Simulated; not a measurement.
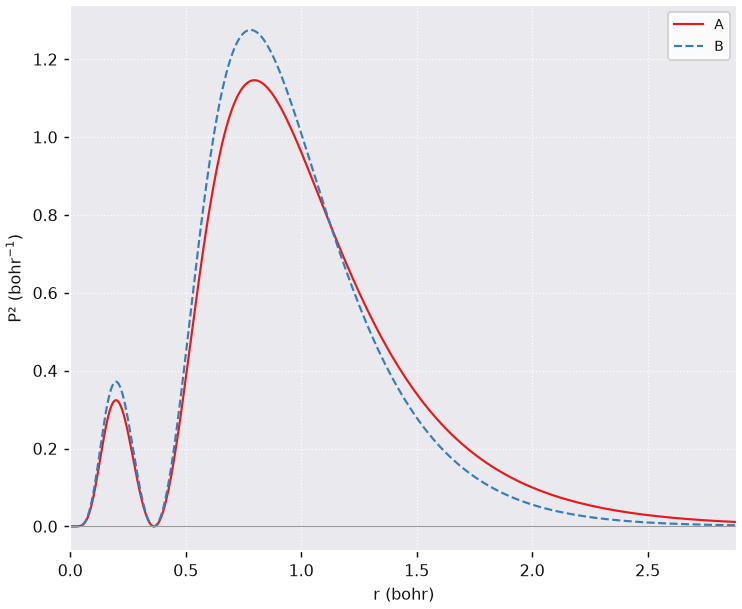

The Md²⁺ ion was computed in two configurations: [Rn] 5f12 7s1 (high spin); [Rn] 5f9 6d1 7p3 (high spin). Theory: scalar-relativistic Kohn-Sham, r2SCAN, spin-polarised, spherical densities, finite nucleus (computed with the in-house radial solver).

The plot shows P² of the 5f up orbital in both runs (large components where relativistic).

### Which curve belongs to which run?

A is [Rn] 5f12 7s1 (high spin) (⟨r⟩ = 1.03 bohr, eigenvalue −27.7 eV); B is [Rn] 5f9 6d1 7p3 (high spin) (⟨r⟩ = 0.948 bohr, eigenvalue −53.2 eV). The orbital is smaller where the other electrons screen the nucleus less.

Timing: of two timed runs behind this, the shorter needed 0.4 s of wall time and the longer 0.42 s, on one thread (processor not recorded).
